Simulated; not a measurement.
**A two-dimensional sheet of Ge of the honeycomb type: a line through a two-coordinate scan**

How does the energy of a two-dimensional sheet of Ge of the honeycomb type (2 atoms in the cell) vary with lattice constant a of the sheet (both vectors scaled alike), at buckling: height of Ge1 above Ge2 = 0.000 Å?

Method: DFT LDA, scalar-relativistic, plane waves, PAW.

29 further runs of the same task are left out: 29 set aside as unsound or not needed. Runs told in other sessions of the task aren't counted.

**1. The system as given**

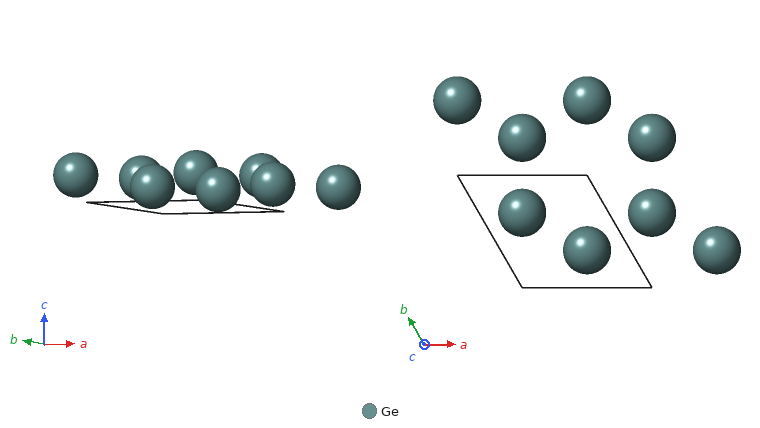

The starting structure, seen from the side (left, normal up) and from above (right) (germanium teal; 2×2 surface cells, with atoms on the cell's edges repeated; the outline under the slab is one cell, and the vacuum is left out).

Structure file:

```cif
data_structure
_symmetry_space_group_name_H-M 'P6/mmm'
_symmetry_Int_Tables_number 191
_cell_length_a 3.8310
_cell_length_b 3.8310
_cell_length_c 28.0000
_cell_angle_alpha 90.000
_cell_angle_beta 90.000
_cell_angle_gamma 120.000
_cell_volume 355.89
loop_
_atom_site_label
_atom_site_type_symbol
_atom_site_symmetry_multiplicity
_atom_site_Wyckoff_symbol
_atom_site_fract_x
_atom_site_fract_y
_atom_site_fract_z
_atom_site_occupancy
Ge1 Ge 2 d 0.33333 0.66667 0.50000 1
```

This is the geometry of the first run shown, built on a cell relaxed beforehand with the same method.

**2. The scan**

Atoms count from 1 in the order of the input.

The lattice constant and the buckling of a sheet are varied, nothing relaxed.

First coordinate, lattice constant a of the sheet (both vectors scaled alike): 8 values from 3.704 to 4.149 Å. Second coordinate, buckling: height of Ge1 above Ge2: 8 values from 0.000 to 1.000 Å.

Nothing else is relaxed. Points are written as (first, second).

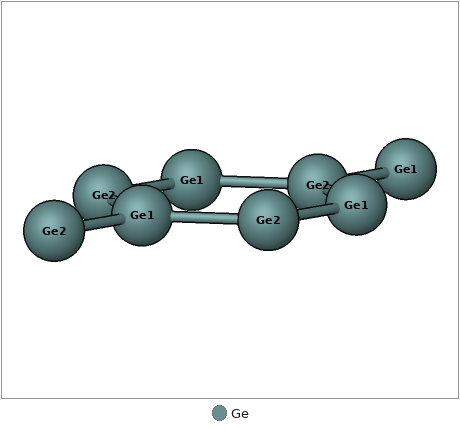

The geometry at (3.831 Å, 0.000 Å).

**3. Point (3.831 Å, 0.000 Å)**

Along c the cell is not periodic, so the sheet has no images above or below.

Contents of input.yaml:

```yaml
crystal:
  lattice:
    - [3.831, 0.0, 0.0]
    - [-1.9155, 3.3177433219, 0.0]
    - [0.0, 0.0, 28.0]
  atoms:
    - { symbol: Ge, position: [0.3333333333, 0.6666666667, 0.5] }
    - { symbol: Ge, position: [0.6666666667, 0.3333333333, 0.5] }
  periodic: [true, true, false]
basis:
  ecutwfc: 420
kpoints:
  mp_grid: { grid: [12, 12, 1] }
hamiltonian:
  xc: lda
  pseudopotentials: { kind: paw, paw: { folder: soft_1 } }
scf:
  occupations: { method: gaussian, width: 0.1 }
output:
  forces: true
  stress: true
  eigenvalues: true
```

Launch:

```sh
$ dft run input.yaml --threads 1 --pin off --max-ram 3072MiB --backend cpu --events-out ev --progress --plain --runs-dir out
```

Standard output (excerpt; [...] marks lines left out):

```text
Warning: <dir> the record states the generating functional pbe (its physics header spells it `PBE`), which answers neither for hamiltonian.xc's functional nor for the lda family's — results may be inconsistent (PPs are generated against a specific XC)
Warning: RAYON_NUM_THREADS=1 ignored (pool sized by the plan → 1); use --threads N
[...]
Pseudopotentials: kind: paw
Pseudopotential: Ge, paw, valence charge 14, recommended cutoff 420 eV (normal), <dir>
Functional definition: SPW92
[...]
Crystal: 2 atoms, lattice volume = 355.888 Å³
Basis set: ecut = 420 eV, 6945 PW (Γ)
Bands: 18, of which v1, the nominal top of the filled ones, is band 14 counted from 1 (13 counted from 0)
Symmetry: 24 space group operations
Space group: P6/mmm (ITA 191), of the structure as read, at distance tolerance 7.1e-5 Å
k-points: 19 of 144
[...]
SCF iter   1: F=—  HF=-8430.089824 eV  |F-HF|=—  |Δ(HF+E_count)|=         —  Δρ=1.40e-2  dr2=7.26e-1  ethr=2.60e-3  ⟨swp⟩=1.5  Hψ=2820  notcnv=0
[...]
SCF iter   7: F=-8429.841673 eV  HF=-8429.841673 eV  |F-HF|=7.41e-9  |Δ(HF+E_count)|=   1.33e-7  Δρ=1.05e-6  dr2=2.64e-9  ethr=2.59e-10  ⟨swp⟩=6.1  Hψ=1479  notcnv=0
[...]
SCF converged after 7 iterations
Free energy (F): -8429.841673 eV
[...]
E sigma→0 (E₀):  -8429.840890 eV
Entropy (-TS):   -0.001567 eV (-0.784 meV/atom)
Fermi energy:    -4.538955 eV
[...]
--- Forces (eV/Å), atoms counted from 1 ---
  atom   1  Ge    -0.00000000     0.00000000     0.00000000
  atom   2  Ge    -0.00000000    -0.00000000    -0.00000000
[...]
--- 2D stress c σ (N/m, compression-positive) ---
        5.299207      -0.000000       0.000000
       -0.000000       5.299207       0.000000
        0.000000       0.000000       0.000000
  P = ½ c Tr σ = 5.2992 N/m
--- Band table (eV; the first three rows and the last of 19) ---
  k-point 0: bands = ["-30.0474", "-29.9988", "-29.9988", "-29.9168", "-29.9168", "-29.7490", "-29.7490", "-29.6553", "-29.6553", "-29.6031", "-17.6277", "-8.1137", "-6.0633", "-6.0633", "-4.2401", "-1.5629", "-0.9948", "-0.9948"]
[...]
  ° read free of the cell's end (the report's vacuum.weakly_bound_levels)
```

Run time: 6.2 s. Hardware: 1 thread of Arm Neoverse V2, shared host; peak memory 0.45 GiB.

Read from this run: work function 4.54 eV.

**4. Point (3.895 Å, 0.000 Å)**

input.yaml, as its differences from that of step 3:

```diff
@@ -2,4 +2,4 @@
   lattice:
-    - [3.831, 0.0, 0.0]
-    - [-1.9155, 3.3177433219, 0.0]
+    - [3.895, 0.0, 0.0]
+    - [-1.9475, 3.3731689477, 0.0]
     - [0.0, 0.0, 28.0]
```

Launch:

```sh
$ dft run input.yaml --threads 1 --pin off --max-ram 3072MiB --backend cpu --events-out ev --progress --plain --runs-dir out
```

Standard output (excerpt; [...] marks lines left out):

```text
Warning: <dir> the record states the generating functional pbe (its physics header spells it `PBE`), which answers neither for hamiltonian.xc's functional nor for the lda family's — results may be inconsistent (PPs are generated against a specific XC)
Warning: RAYON_NUM_THREADS=1 ignored (pool sized by the plan → 1); use --threads N
[...]
[... 3 set-up lines as earlier in the session ...]
[...]
Crystal: 2 atoms, lattice volume = 367.878 Å³
Basis set: ecut = 420 eV, 7281 PW (Γ)
Bands: 18, of which v1, the nominal top of the filled ones, is band 14 counted from 1 (13 counted from 0)
[... 1 set-up line as earlier in the session ...]
Space group: P6/mmm (ITA 191), of the structure as read, at distance tolerance 7.2e-5 Å
k-points: 19 of 144
[...]
SCF iter   1: F=—  HF=-8430.166871 eV  |F-HF|=—  |Δ(HF+E_count)|=         —  Δρ=1.32e-2  dr2=6.42e-1  ethr=2.30e-3  ⟨swp⟩=1.6  Hψ=2752  notcnv=0
[...]
SCF iter   7: F=-8429.952166 eV  HF=-8429.952166 eV  |F-HF|=3.17e-10  |Δ(HF+E_count)|=   1.12e-7  Δρ=7.76e-7  dr2=1.36e-9  ethr=3.51e-10  ⟨swp⟩=6.6  Hψ=1561  notcnv=0
[...]
SCF converged after 7 iterations
Free energy (F): -8429.952166 eV
[...]
E sigma→0 (E₀):  -8429.951524 eV
Entropy (-TS):   -0.001284 eV (-0.642 meV/atom)
Fermi energy:    -4.605520 eV
[...]
--- Forces (eV/Å), atoms counted from 1 ---
  atom   1  Ge    -0.00000000    -0.00000000     0.00000000
  atom   2  Ge    -0.00000000     0.00000000     0.00000000
[...]
--- 2D stress c σ (N/m, compression-positive) ---
        3.113834       0.000000       0.000000
        0.000000       3.113834       0.000000
        0.000000       0.000000       0.000000
  P = ½ c Tr σ = 3.1138 N/m
--- Band table (eV; the first three rows and the last of 19) ---
  k-point 0: bands = ["-30.0377", "-29.9977", "-29.9977", "-29.9226", "-29.9226", "-29.7716", "-29.7716", "-29.6924", "-29.6924", "-29.6448", "-17.4102", "-7.9757", "-6.1530", "-6.1530", "-4.7673", "-1.5400", "-1.1591", "-1.1591"]
[...]
  ° read free of the cell's end (the report's vacuum.weakly_bound_levels)
```

Run time: 6.3 s. Hardware: 1 thread of Arm Neoverse V2, shared host; peak memory 0.46 GiB.

This gives work function 4.61 eV.

**5. Point (3.958 Å, 0.000 Å)**

input.yaml, as its differences from that of step 4:

```diff
@@ -2,4 +2,4 @@
   lattice:
-    - [3.895, 0.0, 0.0]
-    - [-1.9475, 3.3731689477, 0.0]
+    - [3.958, 0.0, 0.0]
+    - [-1.979, 3.4277285482, 0.0]
     - [0.0, 0.0, 28.0]
```

Launch:

```sh
$ dft run input.yaml --threads 1 --pin off --max-ram 3072MiB --backend cpu --events-out ev --progress --plain --runs-dir out
```

Standard output (excerpt; [...] marks lines left out):

```text
Warning: <dir> the record states the generating functional pbe (its physics header spells it `PBE`), which answers neither for hamiltonian.xc's functional nor for the lda family's — results may be inconsistent (PPs are generated against a specific XC)
Warning: RAYON_NUM_THREADS=1 ignored (pool sized by the plan → 1); use --threads N
[...]
[... 3 set-up lines as earlier in the session ...]
[...]
Crystal: 2 atoms, lattice volume = 379.875 Å³
Basis set: ecut = 420 eV, 7497 PW (Γ)
Bands: 18, of which v1, the nominal top of the filled ones, is band 14 counted from 1 (13 counted from 0)
[... 2 set-up lines as earlier in the session ...]
k-points: 19 of 144
[...]
SCF iter   1: F=—  HF=-8430.190405 eV  |F-HF|=—  |Δ(HF+E_count)|=         —  Δρ=1.23e-2  dr2=5.73e-1  ethr=2.05e-3  ⟨swp⟩=1.7  Hψ=2705  notcnv=0
[...]
SCF iter   7: F=-8430.008028 eV  HF=-8430.008028 eV  |F-HF|=1.13e-9  |Δ(HF+E_count)|=   1.07e-7  Δρ=1.86e-7  dr2=2.36e-10  ethr=5.13e-11  ⟨swp⟩=2.3  Hψ=1122  notcnv=0
[...]
SCF converged after 7 iterations
Free energy (F): -8430.008028 eV
[...]
E sigma→0 (E₀):  -8430.007404 eV
Entropy (-TS):   -0.001248 eV (-0.624 meV/atom)
Fermi energy:    -4.634458 eV
[...]
--- Forces (eV/Å), atoms counted from 1 ---
  atom   1  Ge    -0.00000000    -0.00000000     0.00000000
  atom   2  Ge    -0.00000000     0.00000000     0.00000000
[...]
--- 2D stress c σ (N/m, compression-positive) ---
        1.133569      -0.000000       0.000000
        0.000000       1.133569       0.000000
        0.000000       0.000000       0.000000
  P = ½ c Tr σ = 1.1336 N/m
--- Band table (eV; the first three rows and the last of 19) ---
  k-point 0: bands = ["-30.0591", "-30.0284", "-30.0284", "-29.9578", "-29.9578", "-29.8237", "-29.8237", "-29.7547", "-29.7547", "-29.7109", "-17.2214", "-7.8567", "-6.2460", "-6.2460", "-5.2725", "-1.5216", "-1.3260", "-1.3260"]
[...]
  ° read free of the cell's end (the report's vacuum.weakly_bound_levels)
```

Run time: 6.1 s. Hardware: 1 thread of Arm Neoverse V2, shared host; peak memory 0.46 GiB.

Read from this run: work function 4.63 eV.

**6. Changing settings: accuracy high**

input.yaml, as its differences from that of step 5:

```diff
@@ -20,3 +20,4 @@
   forces: true
+  eigenvalues: true
   stress: true
-  eigenvalues: true
+accuracy: high
```

Launch:

```sh
$ dft run input.yaml --threads 1 --pin off --max-ram 3072MiB --backend cpu --events-out ev --progress --plain --runs-dir out
```

Standard output (excerpt; [...] marks lines left out):

```text
Warning: <dir> the record states the generating functional pbe (its physics header spells it `PBE`), which answers neither for hamiltonian.xc's functional nor for the lda family's — results may be inconsistent (PPs are generated against a specific XC)
Warning: RAYON_NUM_THREADS=1 ignored (pool sized by the plan → 1); use --threads N
[...]
[... 3 set-up lines as earlier in the session ...]
[...]
Crystal: 2 atoms, lattice volume = 379.875 Å³
Basis set: ecut = 420 eV, 7497 PW (Γ)
Bands: 18, of which v1, the nominal top of the filled ones, is band 14 counted from 1 (13 counted from 0)
[... 2 set-up lines as earlier in the session ...]
k-points: 19 of 144
[...]
SCF iter   1: F=—  HF=-8430.190405 eV  |F-HF|=—  |Δ(HF+E_count)|=         —  Δρ=1.23e-2  dr2=5.73e-1  ethr=2.05e-3  ⟨swp⟩=1.7  Hψ=2703  notcnv=0
[...]
SCF iter   8: F=-8430.008028 eV  HF=-8430.008028 eV  |F-HF|=1.64e-11  |Δ(HF+E_count)|=   2.83e-9  Δρ=2.43e-8  dr2=1.12e-12  ethr=1.00e-12  ⟨swp⟩=10.2  Hψ=2171  notcnv=0
[...]
SCF converged after 8 iterations
Free energy (F): -8430.008028 eV
[...]
E sigma→0 (E₀):  -8430.007403 eV
Entropy (-TS):   -0.001248 eV (-0.624 meV/atom)
Fermi energy:    -4.634474 eV
[...]
--- Forces (eV/Å), atoms counted from 1 ---
  atom   1  Ge    -0.00000000    -0.00000000     0.00000000
  atom   2  Ge    -0.00000000     0.00000000     0.00000000
[...]
--- 2D stress c σ (N/m, compression-positive) ---
        1.133549       0.000000       0.000000
        0.000000       1.133549       0.000000
        0.000000       0.000000       0.000000
  P = ½ c Tr σ = 1.1335 N/m
--- Band table (eV; the first three rows and the last of 19) ---
  k-point 0: bands = ["-30.0592", "-30.0285", "-30.0285", "-29.9579", "-29.9579", "-29.8237", "-29.8237", "-29.7548", "-29.7548", "-29.7109", "-17.2214", "-7.8567", "-6.2461", "-6.2461", "-5.2725", "-1.5216", "-1.3260", "-1.3260"]
[...]
  ° read free of the cell's end (the report's vacuum.weakly_bound_levels)
```

Run time: 7.2 s. Hardware: 1 thread of Arm Neoverse V2, shared host; peak memory 0.49 GiB.

```csv
run,ending,energy change,gap (eV),force (eV/Å),cycles,time
step 5,converged,0,0.00,0.00,7,6.1 s
variant,converged,0.0 meV/atom,0.00,0.00,8,7.2 s
```

The changed keys (accuracy) make no visible difference here (energy 0.0 meV/atom).

**7. Grid point (4.022 Å, 0.000 Å)**

input.yaml, as its differences from that of step 5:

```diff
@@ -2,4 +2,4 @@
   lattice:
-    - [3.958, 0.0, 0.0]
-    - [-1.979, 3.4277285482, 0.0]
+    - [4.022, 0.0, 0.0]
+    - [-2.011, 3.483154174, 0.0]
     - [0.0, 0.0, 28.0]
```

Launch:

```sh
$ dft run input.yaml --threads 1 --pin off --max-ram 3072MiB --backend cpu --events-out ev --progress --plain --runs-dir out
```

Standard output (excerpt; [...] marks lines left out):

```text
[...]
SCF converged after 7 iterations
Free energy (F): -8430.016620 eV
[...]
E sigma→0 (E₀):  -8430.015769 eV
Entropy (-TS):   -0.001702 eV (-0.851 meV/atom)
Fermi energy:    -4.708976 eV
[...]
--- Forces (eV/Å), atoms counted from 1 ---
  atom   1  Ge     0.00000000    -0.00000000     0.00000000
  atom   2  Ge     0.00000000     0.00000000     0.00000000
[...]
--- 2D stress c σ (N/m, compression-positive) ---
       -0.378162       0.000000       0.000000
        0.000000      -0.378162       0.000000
        0.000000       0.000000       0.000000
  P = ½ c Tr σ = -0.3782 N/m
--- Band table (eV; the first three rows and the last of 19) ---
  k-point 0: bands = ["-30.0641", "-30.0410", "-30.0410", "-29.9751", "-29.9751", "-29.8560", "-29.8560", "-29.7962", "-29.7962", "-29.7559", "-17.0208", "-7.7313", "-6.3107", "-6.3107", "-5.7397", "-1.5007", "-1.4695", "-1.4695"]
[...]
  ° read free of the cell's end (the report's vacuum.weakly_bound_levels)
```

It took 6.3 s on 1 thread of Arm Neoverse V2, shared host; peak memory 0.47 GiB.

Read from this run: work function 4.71 eV.

**8. Point (4.085 Å, 0.000 Å)**

input.yaml, as its differences from that of step 7:

```diff
@@ -2,4 +2,4 @@
   lattice:
-    - [4.022, 0.0, 0.0]
-    - [-2.011, 3.483154174, 0.0]
+    - [4.085, 0.0, 0.0]
+    - [-2.0425, 3.5377137745, 0.0]
     - [0.0, 0.0, 28.0]
```

Launch:

```sh
$ dft run input.yaml --threads 1 --pin off --max-ram 3072MiB --backend cpu --events-out ev --progress --plain --runs-dir out
```

Standard output (excerpt; [...] marks lines left out):

```text
[...]
SCF converged after 7 iterations
Free energy (F): -8429.988460 eV
[...]
E sigma→0 (E₀):  -8429.987490 eV
Entropy (-TS):   -0.001940 eV (-0.970 meV/atom)
Fermi energy:    -5.010286 eV
[...]
--- Forces (eV/Å), atoms counted from 1 ---
  atom   1  Ge     0.00000000    -0.00000000     0.00000000
  atom   2  Ge     0.00000000     0.00000000     0.00000000
[...]
--- 2D stress c σ (N/m, compression-positive) ---
       -1.627092      -0.000000       0.000000
        0.000000      -1.627092       0.000000
        0.000000       0.000000       0.000000
  P = ½ c Tr σ = -1.6271 N/m
--- Band table (eV; the first three rows and the last of 19) ---
  k-point 0: bands = ["-30.0793", "-30.0641", "-30.0641", "-30.0013", "-30.0013", "-29.8968", "-29.8968", "-29.8434", "-29.8434", "-29.8058", "-16.8360", "-7.6160", "-6.3692", "-6.3692", "-6.1767", "-1.6065", "-1.6065", "-1.4818"]
[...]
  ° read free of the cell's end (the report's vacuum.weakly_bound_levels)
```

It took 5.9 s on 1 thread of Arm Neoverse V2, shared host; peak memory 0.48 GiB.

This gives work function 5.01 eV.

**9. The run at (4.149 Å, 0.000 Å)**

input.yaml, as its differences from that of step 8:

```diff
@@ -2,4 +2,4 @@
   lattice:
-    - [4.085, 0.0, 0.0]
-    - [-2.0425, 3.5377137745, 0.0]
+    - [4.149, 0.0, 0.0]
+    - [-2.0745, 3.5931394003, 0.0]
     - [0.0, 0.0, 28.0]
```

Launch:

```sh
$ dft run input.yaml --threads 1 --pin off --max-ram 3072MiB --backend cpu --events-out ev --progress --plain --runs-dir out
```

Standard output (excerpt; [...] marks lines left out):

```text
Warning: <dir> the record states the generating functional pbe (its physics header spells it `PBE`), which answers neither for hamiltonian.xc's functional nor for the lda family's — results may be inconsistent (PPs are generated against a specific XC)
Warning: RAYON_NUM_THREADS=1 ignored (pool sized by the plan → 1); use --threads N
[...]
[... 3 set-up lines as earlier in the session ...]
[...]
Crystal: 2 atoms, lattice volume = 417.422 Å³
Basis set: ecut = 420 eV, 8079 PW (Γ)
Bands: 18, of which v1, the nominal top of the filled ones, is band 14 counted from 1 (13 counted from 0)
[... 1 set-up line as earlier in the session ...]
Space group: P6/mmm (ITA 191), of the structure as read, at distance tolerance 7.5e-5 Å
k-points: 19 of 144
[...]
SCF iter   1: F=—  HF=-8430.064874 eV  |F-HF|=—  |Δ(HF+E_count)|=         —  Δρ=1.01e-2  dr2=4.28e-1  ethr=1.52e-3  ⟨swp⟩=1.7  Hψ=2669  notcnv=0
[...]
SCF iter   7: F=-8429.932942 eV  HF=-8429.932942 eV  |F-HF|=3.33e-8  |Δ(HF+E_count)|=   3.84e-7  Δρ=1.62e-6  dr2=2.12e-8  ethr=3.57e-10  ⟨swp⟩=10.1  Hψ=2361  notcnv=0
[...]
SCF converged after 7 iterations
Free energy (F): -8429.932942 eV
[...]
E sigma→0 (E₀):  -8429.930043 eV
Entropy (-TS):   -0.005798 eV (-2.899 meV/atom)
Fermi energy:    -5.088009 eV
[...]
--- Forces (eV/Å), atoms counted from 1 ---
  atom   1  Ge     0.00000000     0.00000000    -0.00000000
  atom   2  Ge     0.00000000    -0.00000000     0.00000000
[...]
--- 2D stress c σ (N/m, compression-positive) ---
       -2.189688      -0.000000       0.000000
        0.000000      -2.189688       0.000000
        0.000000       0.000000       0.000000
  P = ½ c Tr σ = -2.1897 N/m
--- Band table (eV; the first three rows and the last of 19) ---
  k-point 0: bands = ["-30.0083", "-29.9904", "-29.9904", "-29.9383", "-29.9383", "-29.8393", "-29.8393", "-29.7990", "-29.7990", "-29.7664", "-16.5823", "-7.4596", "-6.5234", "-6.3402", "-6.3402", "-1.6654", "-1.6654", "-1.4496"]
[...]
  ° read free of the cell's end (the report's vacuum.weakly_bound_levels)
```

Wall time 6.7 s (1 thread of Arm Neoverse V2, shared host); peak memory 0.49 GiB.

From the log: work function 5.09 eV.

**10. The line in numbers**

| lattice constant a of the sheet (both vectors scaled alike) (Å) | step | energy (meV/atom) | slope (meV/atom per Å) | work function of the top face (eV) |
| --- | --- | --- | --- | --- |
| 3.704 | – | 303 | −2356 | 4.46 |
| 3.768 | – | 174 | −1672 | 4.50 |
| 3.831 | 3 | 87 | −1097 | 4.54 |
| 3.895 | 4 | 32 | −656 | 4.61 |
| 3.958 | 5 | 4.3 | −242 | 4.63 |
| 4.022 | 7 | 0 | 82 | 4.71 |
| 4.085 | 8 | 14 | 359 | 5.01 |
| 4.149 | 9 | 42 | 491 | 5.09 |

Energies count from the lowest point of the line. Rows without a step come from runs not printed here or follow by symmetry. Slopes come from the forces (and the stress, where the cell changes), not from differences of energies.

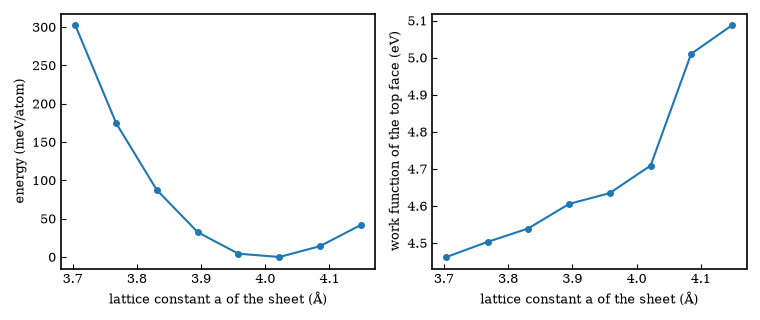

Energy and work function of the top face along the line.

```csv
run,outcome
"step 6, run with accuracy high (against step 5)",0.0 meV/atom
```

What this shows: Of the points computed the energy is lowest at 4.022 Å. Energies and slopes round the minimum, fitted together, put the minimum at 4.0034 Å, with a curvature of about 4400 meV/atom per Å². The highest point computed, at 3.704 Å, lies 303 meV/atom above the lowest. This is one cut through a surface in two coordinates; the map's lowest point lies off it.
